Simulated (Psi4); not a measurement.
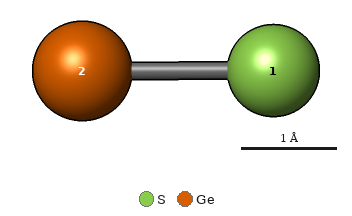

Fig. 1: The structure (ball-and-stick view, seen on its broad side; atoms are numbered from 1 in the order of the input). Sticks mark near contacts. Bond lengths as drawn: Ge–S 2.01 Å.

Run report: GeS, polarizability calculation

- system: GeS (germanium sulfide (GeS)), SMILES [S+]#[Ge-]
- method: PBE0/cc-pVQZ, RKS (Psi4 1.11)

## Input (input.in)
```
memory 1.6 GB

molecule {
  0 1
  S      0.000000     0.000000     0.000000
  Ge     0.000000     0.000000     2.012086
  symmetry c1
}

set {
  puream true
  scf_type pk
  dft_radial_points 99
  dft_spherical_points 590
}

result, w = properties("pbe0/cc-pVQZ", properties=['dipole_polarizabilities'], return_wfn=True)
```

Hardware: 1 thread of Intel Xeon (Sapphire Rapids), 64 GiB of memory available, shared host.

Command:
```bash
psi4 -i input.in -o input.out -n 1
```

## The program's output
```
Psi4 1.11 release

   => Loading Basis Set <=

    Name: CC-PVQZ
    Role: ORBITAL
    Keyword: BASIS

         ---------------------------------------------------------
                                   SCF
                              RKS Reference
                        1 Threads,   1525 MiB Core
         ---------------------------------------------------------

  ==> Geometry <==

    Molecular point group: c1
    Full point group: C_inf_v

    Geometry (in Angstrom), charge = 0, multiplicity = 1:

       Center              X                  Y                   Z               Mass
    ------------   -----------------  -----------------  -----------------  -----------------
         S            0.000000000000     0.000000000000    -1.404582146376    31.972071174400
         GE           0.000000000000     0.000000000000     0.607503853624    73.921177761000

  Running in c1 symmetry.

  Rotational constants: A = ************  B =      0.18657  C =      0.18657 [cm^-1]
  Rotational constants: A = ************  B =   5593.10207  C =   5593.10207 [MHz]
  Nuclear repulsion =  134.655641887593276

  Charge       = 0
  Multiplicity = 1
  Electrons    = 48
  Nalpha       = 24
  Nbeta        = 24

  ==> Algorithm <==

  SCF Algorithm Type is PK.
  DIIS enabled.
  MOM disabled.
  Fractional occupation disabled.
  Guess Type is SAD.
  Energy threshold   = 1.00e-06
  Density threshold  = 1.00e-06
  Integral threshold = 1.00e-12

  ==> Primary Basis <==

  Basis Set: CC-PVQZ
    Blend: CC-PVQZ
    Number of shells: 37
    Number of basis functions: 127
    Number of Cartesian functions: 158
    Spherical Harmonics?: true
    Max angular momentum: 4

  ==> DFT Potential <==

   => LibXC <=

    Version 7.1.2

   => Composite Functional: PBE0 <=

    PBE0 Hyb-GGA Exchange-Correlation Functional

    Deriv               =              1
    GGA                 =           TRUE
    Meta                =          FALSE

    Exchange Hybrid     =           TRUE
    MP2 Hybrid          =          FALSE

   => Exchange Functionals <=

    0.7500   Perdew, Burke & Ernzerhof

   => Exact (HF) Exchange <=

    0.2500               HF

   => Correlation Functionals <=

    1.0000   Perdew, Burke & Ernzerhof

   => LibXC Density Thresholds  <==

    XC_HYB_GGA_XC_PBEH:  1.00E-15

   => Molecular Quadrature <=

    Radial Scheme          =       TREUTLER
    Pruning Scheme         =           NONE
    Nuclear Scheme         =       TREUTLER

    Blocking Scheme        =         OCTREE
    BS radius alpha        =              1
    Pruning alpha          =              1
    Radial Points          =             99
    Spherical Points       =            590
    Total Points           =         110339
    Total Blocks           =            963
    Max Points             =            256
    Max Functions          =            127
    Weights Tolerance      =       1.00E-15

  ==> Integral Setup <==

  Using in-core PK algorithm.
   Calculation information:
      Number of atoms:                   2
      Number of AO shells:              37
      Number of primitives:            199
      Number of atomic orbitals:       158
      Number of basis functions:       127

      Integral cutoff                 1.00e-12
      Number of threads:                 1

  Performing in-core PK
  Using 66072512 doubles for integral storage.
  We computed 245816 shell quartets total.
  Whereas there are 247456 unique shell quartets.

  ==> DiskJK: Disk-Based J/K Matrices <==

    J tasked:                  Yes
    K tasked:                  Yes
    wK tasked:                  No
    Memory [MiB]:             1029
    Schwarz Cutoff:          1E-12

  Cached 25.0% of DFT collocation blocks in 0.092 [GiB].

  Minimum eigenvalue in the overlap matrix is 1.3077628815E-04.
  Reciprocal condition number of the overlap matrix is 2.6253646720E-05.
    Using symmetric orthogonalization.

  ==> Pre-Iterations <==

  SCF Guess: Superposition of Atomic Densities via on-the-fly atomic UHF (no occupation information).

   -------------------------
    Irrep   Nso     Nmo
   -------------------------
     A        127     127
   -------------------------
    Total     127     127
   -------------------------

  ==> Iterations <==

                        Total Energy        Delta E     RMS |[F,P]|

   @RKS iter SAD: -2471.31433259676214   -2.47131e+03   0.00000e+00
   @RKS iter   1: -2473.40074535096392   -2.08641e+00   2.03620e-02 DIIS/ADIIS
   @RKS iter   2: -2470.05337975421753    3.34737e+00   4.20122e-02 DIIS/ADIIS
   @RKS iter   3: -2474.82590075293228   -4.77252e+00   3.75297e-03 DIIS/ADIIS
   @RKS iter   4: -2474.85536963326513   -2.94689e-02   1.64102e-03 DIIS/ADIIS
   @RKS iter   5: -2474.88719155688796   -3.18219e-02   2.80769e-04 DIIS/ADIIS
   @RKS iter   6: -2474.88790112332845   -7.09566e-04   6.25767e-05 DIIS
   @RKS iter   7: -2474.88793646440172   -3.53411e-05   1.14901e-05 DIIS
   @RKS iter   8: -2474.88793790457430   -1.44017e-06   1.08372e-06 DIIS
   @RKS iter   9: -2474.88793791109447   -6.52017e-09   9.57352e-08 DIIS
  Energy and wave function converged.

  ==> Post-Iterations <==

   Electrons on quadrature grid:
      Ntotal   =   47.9999998812 ; deviation = -1.188e-07

    Orbital Energies [Eh]
    ---------------------

    Doubly Occupied:

       1A   -399.140637     2A    -89.045118     3A    -49.956285
       4A    -44.437554     5A    -44.437554     6A    -44.434469
       7A     -8.001922     8A     -6.318328     9A     -5.935824
      10A     -5.935824    11A     -5.935623    12A     -4.474120
      13A     -4.474120    14A     -4.465226    15A     -1.271446
      16A     -1.271446    17A     -1.265594    18A     -1.264562
      19A     -1.264562    20A     -0.721879    21A     -0.468019
      22A     -0.293316    23A     -0.293316    24A     -0.291932

    Virtual:

      25A     -0.088115    26A     -0.088115    27A      0.029132
      28A      0.078131    29A      0.106877    30A      0.106877
      31A      0.139271    32A      0.146024    33A      0.146024
      34A      0.150393    35A      0.201291    36A      0.201291
      37A      0.247108    38A      0.247108    39A      0.325926
      40A      0.325926    41A      0.351597    42A      0.396637
      43A      0.446165    44A      0.446165    45A      0.555306
      46A      0.634918    47A      0.634918    48A      0.664948
      49A      0.664948    50A      0.679173    51A      0.679173
      52A      0.703128    53A      0.703128    54A      0.713893
      55A      0.724524    56A      0.724524    57A      0.771368
      58A      0.864172    59A      0.911782    60A      0.911782
      61A      1.040801    62A      1.070348    63A      1.070348
      64A      1.080486    65A      1.080487    66A      1.135827
      67A      1.135827    68A      1.241058    69A      1.253688
      70A      1.253688    71A      1.277988    72A      1.277988
      73A      1.526894    74A      1.637877    75A      1.637877
      76A      1.831537    77A      1.925186    78A      1.925186
      79A      1.934044    80A      1.934044    81A      1.974861
      82A      1.974861    83A      1.987704    84A      1.987704
      85A      2.014215    86A      2.014215    87A      2.054061
      88A      2.164258    89A      2.164259    90A      2.167501
      91A      2.184403    92A      2.184403    93A      2.225566
      94A      2.225566    95A      2.335768    96A      2.632470
      97A      2.632470    98A      2.720649    99A      2.984136
     100A      2.984136   101A      3.035066   102A      3.035066
     103A      3.111194   104A      3.111194   105A      3.137633
     106A      3.137633   107A      3.178924   108A      3.191546
     109A      3.191546   110A      3.198558   111A      3.198558
     112A      3.452958   113A      3.452958   114A      3.490817
     115A      3.490817   116A      3.531570   117A      3.531570
     118A      3.543702   119A      3.895474   120A      4.293969
     121A      4.293969   122A      5.325941   123A      5.325941
     124A      5.771072   125A      6.084408   126A      7.509814
     127A     17.729243

    Final Occupation by Irrep:
              A
    DOCC [    24 ]
    NA   [    24 ]
    NB   [    24 ]

  @RKS Final Energy: -2474.88793791109447

   => Energetics <=

    Nuclear Repulsion Energy =            134.6556418875932764
    One-Electron Energy =               -3713.1137132614699112
    Two-Electron Energy =                1182.2729558343023655
    DFT Exchange-Correlation Energy =     -78.7028223715204405
    Empirical Dispersion Energy =           0.0000000000000000
    VV10 Nonlocal Energy =                  0.0000000000000000
    Total Energy =                      -2474.8879379110949230

Computation Completed

Properties will be evaluated at   0.000000,   0.000000,   0.000000 [a0]

Properties computed using the PBE0 density matrix

 Multipole Moments:

 ------------------------------------------------------------------------------------
     Multipole            Electronic (a.u.)      Nuclear  (a.u.)        Total (a.u.)
 ------------------------------------------------------------------------------------

 L = 1.  Multiply by 2.5417464519 to convert [e a0] to [Debye]
 Dipole X            :          0.0000000            0.0000000            0.0000000
 Dipole Y            :          0.0000000            0.0000000            0.0000000
 Dipole Z            :          6.5937738           -5.7319003            0.8618735
 Magnitude           :                                                    0.8618735

 ------------------------------------------------------------------------------------

         ---------------------------------------------------------
                       CPSCF Linear Response Solver
         ---------------------------------------------------------

   ==> Requested Responses <==

    Dipole polarizabilities

   ==> Coupled-Perturbed RKS Solver <==

    Maxiter             =         100
    Convergence         =   1.000E-06
    Number of equations =           3
   -----------------------------------------------------
     Iter   Residual RMS      Max RMS  Remain  Time [s]
   -----------------------------------------------------
    Guess      3.287e+00    3.990e+00       3         2
        1      9.860e-01    1.327e+00       3         4
        2      2.898e-01    5.441e-01       3         6
        3      7.016e-02    1.424e-01       3         8
        4      1.138e-02    2.548e-02       3        11
        5      2.407e-03    6.115e-03       3        13
        6      3.048e-04    7.997e-04       3        15
        7      4.267e-05    1.154e-04       3        17
        8      6.423e-06    1.840e-05       1        19
        9      7.727e-07    1.452e-06       1        20
       10      3.321e-07    1.302e-07       0        21
   -----------------------------------------------------

    Solver has converged.

   ==> Response Properties <==

    => Dipole polarizabilities <=

              X          Y          Z
    ----- ---------- ---------- ----------
      X     38.95217    0.00000   -0.00000
      Y      0.00000   38.95217    0.00000
      Z      0.00000    0.00000   70.46941

	total time  =         66 seconds =       1.10 minutes

    Psi4 run time: 0:01:05.83
```

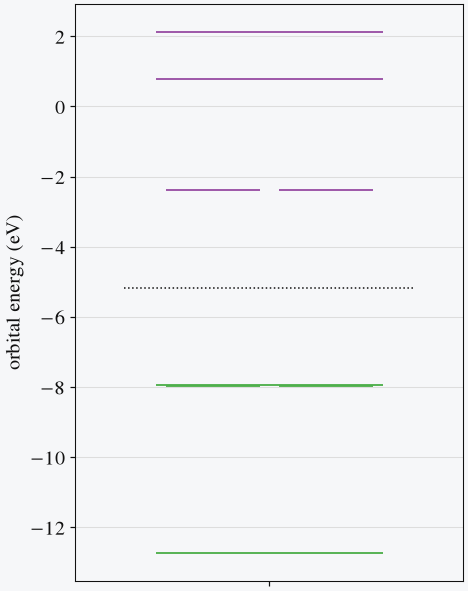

Fig. 2: Orbital energies near the frontier; the dotted line parts filled from empty levels, and levels within 0.02 eV of each other stand side by side. Highest filled −7.94 eV, lowest empty −2.40 eV, 5.54 eV apart.

## Key numbers

```json
{"quantity": "outcome", "value": "converged"}
{"quantity": "total energy", "value": "−2474.887938 hartree"}
{"quantity": "basis functions", "value": "127"}
{"quantity": "HOMO", "value": "−7.94 eV"}
{"quantity": "LUMO", "value": "−2.40 eV"}
{"quantity": "dipole moment", "value": "2.19 D"}
{"quantity": "wall time", "value": "67 s"}
{"quantity": "peak memory", "value": "1.6 GiB"}
```
